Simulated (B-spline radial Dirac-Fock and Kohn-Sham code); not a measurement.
Fm²⁺ ([Rn] 5f12), inside a Watson sphere of charge −2 and radius 2.2 Å that stands in for a crystal. Computed with a B-spline radial atomic code: independent-particle rates on relativistic LDA orbitals of the hole state (multipoles to L = 3), energies from Dirac–Fock ΔSCF. Widths ruled by Coster–Kronig decay come out up to twice the measured ones in this model.

Before looking at the plot, say what to expect. Its caption: X-ray emission lines that fill an M2 (3p1/2) hole, broadened by a Lorentzian of 25 eV full width. Multiplet splitting by the open shell is left out.

The strongest line is M2-N4 at 5.7137 keV with 45.4 % of the photons, then M2-M4 at 2.0306 keV (26 %), M2-O4 at 6.6309 keV (13 %), M2-N1 at 4.8265 keV (10 %), M2-O1 at 6.3281 keV (2.9 %). The hole has a width of 16.8 eV and a fluorescence yield of 0.0122.

The computed plot:

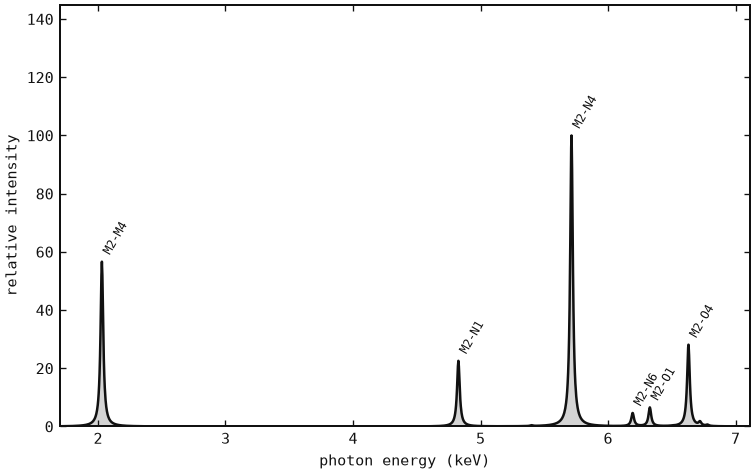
